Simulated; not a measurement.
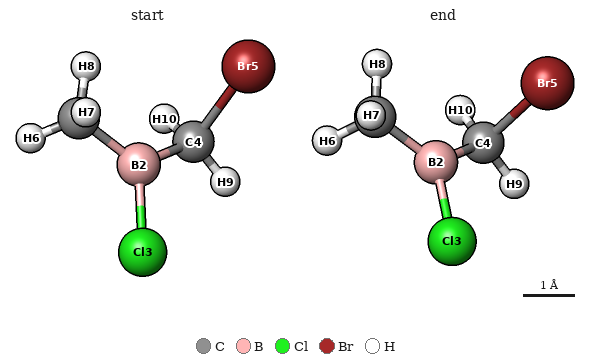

The structure of C$_{2}$H$_{5}$BBrCl (coarse preliminary run) before (left) and after (right) a relaxation, at one scale.

Style: ball-and-stick. Shown at a tilt.

The start comes from a force field.

Level of theory: RKS PBE-D4/def2-SVP.

The input:
```yaml
crystal:
  periodic: [false, false, false]
  atoms:
    - {symbol: C, position_ang: [-0.704300, -0.500100, 1.111500]}
    - {symbol: B, position_ang: [0.481700, 0.141900, 0.302000]}
    - {symbol: Cl, position_ang: [1.925300, 0.746200, 1.224300]}
    - {symbol: C, position_ang: [0.560700, 0.199700, -1.291200]}
    - {symbol: Br, position_ang: [-0.907300, 1.364800, -1.936000]}
    - {symbol: H, position_ang: [-0.415000, -1.302200, 1.708300]}
    - {symbol: H, position_ang: [-1.146700, 0.326700, 1.771300]}
    - {symbol: H, position_ang: [-1.500100, -0.777300, 0.386800]}
    - {symbol: H, position_ang: [1.469500, 0.579900, -1.610000]}
    - {symbol: H, position_ang: [0.319300, -0.830700, -1.664100]}
basis:
  gaussian: {orbitals: def2-SVP}
hamiltonian: {xc: pbe, dispersion: d4}
relax: {f_tol: 0.03, max_steps: 200}
```

Launched with:
```bash
dft run in.yaml --threads 4 --pin off --events-out ev --progress --plain --max-ram 10444MiB
```

What changed between the two?

The atom that moves furthest after the best rigid fit is Cl3 (0.45 Å). By element the largest moves are Cl 0.45 Å, Br 0.37 Å, H 0.30 Å, C 0.13 Å, B 0.07 Å. Among the contacts that change: C1–H6 1.041 → 1.114 Å, C4–H9 1.035 → 1.104 Å, C1–H7 1.147 → 1.108 Å, B2–Cl3 1.817 → 1.778 Å. Bond angles that change, for instance: B2–C4–Br5 108.0° → 97.4°, B2–C4–H10 106.7° → 116.2°, B2–C1–H6 113.6° → 107.7°. After 11 accepted moves (12 points after the start) the energy has fallen by 30.4 kJ/mol. The largest force component goes from 3.2 to 0.016 eV/Å. The line search rejected the trial step at point 8 of the run, counted from 0. The forces were under the threshold at step 9 (counted from 0), but the run went on from there.

Time and hardware: a run of the calculation behind this (10 atoms in its input) needed 21 s on 4 threads of Arm Neoverse V1. The host was shared with other jobs. The program was a development build.
